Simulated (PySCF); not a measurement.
Run report: C₄H₅ClFNO, NMR shielding calculation

C₄H₅ClFNO, computed with GIAO PBE0/pcSseg-1 NMR shielding, non-relativistic, gas phase (PySCF 2.14.0).

The geometry comes from this level: GFN2-xTB, MD frame at 425 fs, 300 K. It belongs to a series of runs on one base structure; here: MD frame at 425 fs, 300 K. Figures and captions count atoms from 1; the log counts them from 0 in places.

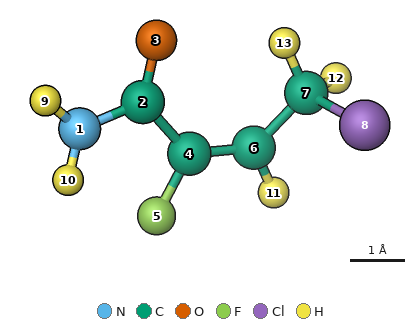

**Figure 1.** The input geometry (ball-and-stick view, seen at a tilt; atoms are numbered from 1 in the order of the input).

## Results in brief

```tsv
quantity	value
outcome	converged
total energy	−844.808572 hartree
HOMO	−7.90 eV
LUMO	−1.79 eV
dipole moment	2.90 D
isotropic shielding, N	149.8 ppm
isotropic shielding, C	26.3 to 147.1 ppm
isotropic shielding, O	−68.1 ppm
isotropic shielding, F	292.6 ppm
isotropic shielding, Cl	790.8 ppm
hardware	1 CPU thread, shared host
wall time	49 s
peak memory	0.86 GiB
```

## Input file
```
{"job": {"kind": "nmr", "xc": "PBE0", "basis": "pcSseg-1", "pop": false}, "charge": 0, "multiplicity": 1}
N      1.766900    -0.376500     0.926500
C      0.602500    -0.759600     0.412100
O      0.477100    -1.889700    -0.003000
C     -0.419000     0.302100     0.411100
F      0.066300     1.460200     0.859300
C     -1.659100     0.332900    -0.034100
C     -2.510900    -0.828800    -0.279800
Cl    -3.508600    -1.174700     1.175600
H      2.519900    -1.091000     1.163100
H      1.894400     0.472500     1.413700
H     -2.161400     1.282500    -0.012600
H     -3.125800    -0.672100    -1.113300
H     -1.980700    -1.768100    -0.482400
```

The first line tells a small driver script what to run in PySCF; the rest is the geometry in Å.

Launch command:
```bash
OMP_NUM_THREADS=1 python <driver script> task.json out
```

## Log
```
coarse grid: 12304 points
cycle   1  E = -844.5766656991  dE =  1.463e+00  |g| = 9.400e-01  |ddm| = 3.382e+00
cycle   2  E = -843.9617296739  dE =  6.149e-01  |g| = 1.985e+00  |ddm| = 2.937e+00
cycle   3  E = -844.7366973730  dE = -7.750e-01  |g| = 2.519e-01  |ddm| = 2.303e+00
cycle   4  E = -844.7470775921  dE = -1.038e-02  |g| = 1.113e-01  |ddm| = 2.627e-01
cycle   5  E = -844.7491742654  dE = -2.097e-03  |g| = 2.382e-02  |ddm| = 8.409e-02
cycle   6  E = -844.7493035060  dE = -1.292e-04  |g| = 5.403e-03  |ddm| = 2.586e-02
cycle   7  E = -844.7493090716  dE = -5.566e-06  |g| = 1.633e-03  |ddm| = 5.526e-03
final grid: 117248 points
cycle   8  E = -844.8085378804  dE = -1.843e-05  |g| = 1.333e-02  |ddm| = 2.599e-02
cycle   9  E = -844.8084341819  dE =  1.037e-04  |g| = 2.692e-02  |ddm| = 3.041e-02
cycle  10  E = -844.8085711459  dE = -1.370e-04  |g| = 1.867e-03  |ddm| = 2.194e-02
cycle  11  E = -844.8085718089  dE = -6.630e-07  |g| = 4.925e-04  |ddm| = 1.866e-03
cycle  12  E = -844.8085718491  dE = -4.021e-08  |g| = 1.635e-04  |ddm| = 5.184e-04
cycle  13  E = -844.8085718537  dE = -4.637e-09  |g| = 5.018e-05  |ddm| = 1.601e-04
cycle  14  E = -844.8085718543  dE = -5.361e-10  |g| = 1.747e-05  |ddm| = 5.300e-05
```

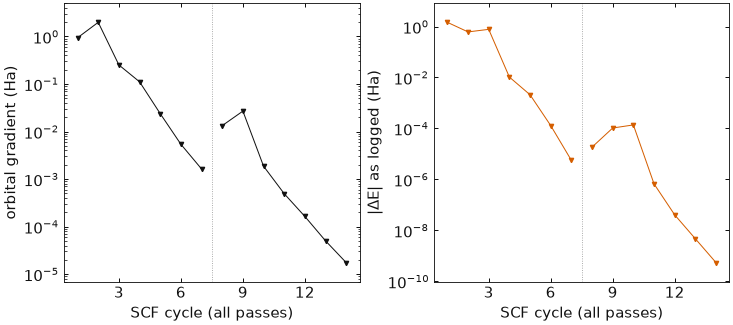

**Figure 2.** Convergence of the self-consistent field: orbital gradient and size of the energy change against the SCF cycle. The dotted line marks the change from a coarse to the final integration grid. The first 7 cycles use a coarse grid, the final grid takes over at cycle 8, and the field converges after 14 cycles in all.

```
converged SCF energy = -844.8085718543

GIAO shielding tensors (ppm)
atom      isotropic    diamagn.    paramagn.     s11        s22        s33       span
  0 N      149.826     320.992    -171.166     62.411    166.291    220.776    158.365
  1 C       26.292     243.364    -217.072    -65.551     49.262     95.166    160.717
  2 O      -68.051     401.462    -469.513   -341.102   -200.493    337.443    678.545
  3 C       30.405     251.785    -221.380    -59.758     67.245     83.728    143.486
  4 F      292.559     476.428    -183.868    229.918    307.892    339.869    109.951
  5 C       63.741     255.411    -191.670    -33.367     70.386    154.204    187.571
  6 C      147.077     244.802     -97.726    114.391    141.208    185.632     71.242
  7 Cl     790.763    1143.768    -353.005    554.561    726.537   1091.192    536.630
  8 H       25.659      27.530      -1.871     21.520     22.285     33.173     11.653
  9 H       26.620      33.246      -6.626     20.376     27.266     32.217     11.841
 10 H       25.633      30.927      -5.294     22.430     25.054     29.414      6.985
 11 H       28.968      27.780       1.189     23.490     27.882     35.534     12.044
 12 H       26.133      27.991      -1.857     20.848     24.625     32.926     12.078
```

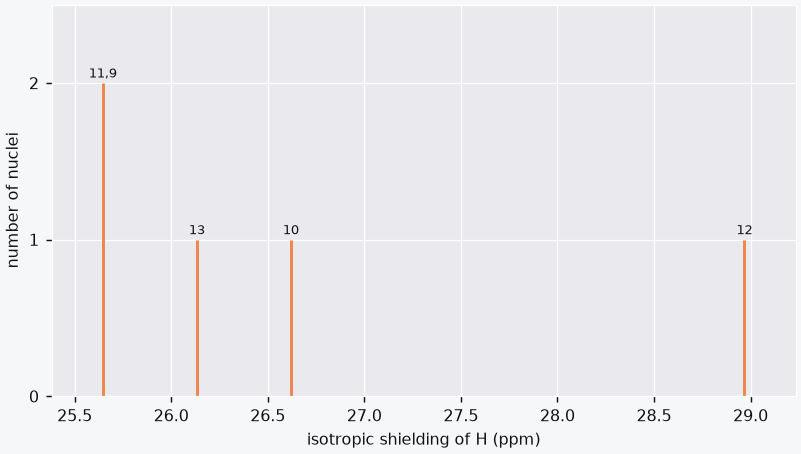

**Figure 3.** Isotropic shieldings of the hydrogen nuclei in this fixed geometry, labelled by atom number; shielding grows to the right, so chemical shift grows to the left. The least shielded is H11 (25.6 ppm), the most shielded H12 (29.0 ppm).

Hardware used: one thread of Intel Xeon at 2.5 GHz. The machine was shared with other jobs.
